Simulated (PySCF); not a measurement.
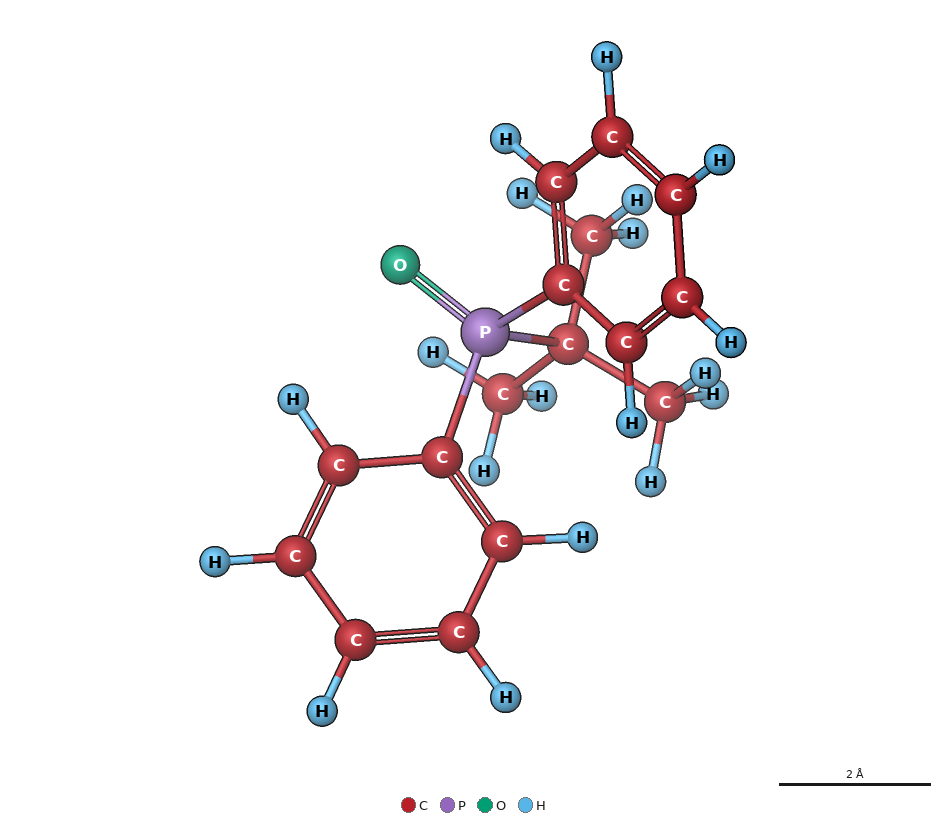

Atoms fade into the background with distance from the viewer. The geometry was computed by an optimisation with GFN2-xTB. No frequency run is at hand to confirm it as a minimum. Masses are those of the most abundant isotopes; constants are for the rigid equilibrium geometry.

### Classify the rotor and give the rotational constants (MHz).

An asymmetric top (C1): A = 535, B = 321, C = 261 MHz. Ray's parameter κ is −0.56, nearer the prolate limit.

Run time: the PBE0-D3(BJ)/def2-SVP geometry optimisation behind this (37 atoms in its input) took 6.6 min (wall time) on 4 threads of Arm Neoverse V1, with a peak memory of 3.2 GiB. The host was shared with other jobs, which can slow a run.
